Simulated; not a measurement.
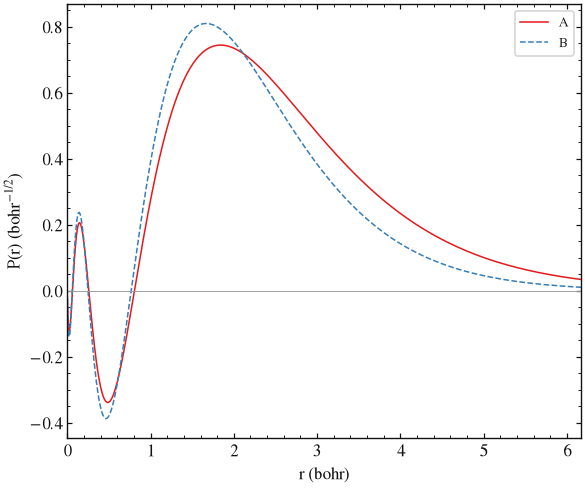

Two nuclei with the same 30 electrons, [Ar] 3d10 4s2, were computed: Ga⁺; Ge²⁺. Method: scalar-relativistic Kohn-Sham, LDA (Slater exchange, VWN5 correlation), spin-unpolarised, spherical densities, finite nucleus; computed with the in-house radial solver.

The plot shows P(r) = r R(r) of the 4s orbital in both runs (large components where relativistic).

Question: Assign A and B.

Answer: A is Ga⁺ (⟨r⟩ = 2.20 bohr, eigenvalue −16.7 eV); B is Ge²⁺ (⟨r⟩ = 1.93 bohr, eigenvalue −29.6 eV). The larger nuclear charge pulls the orbital in.

Cost: of two timed runs behind this, the shorter needed 1.7 s of wall time and the longer 1.8 s, on one thread (processor not recorded).
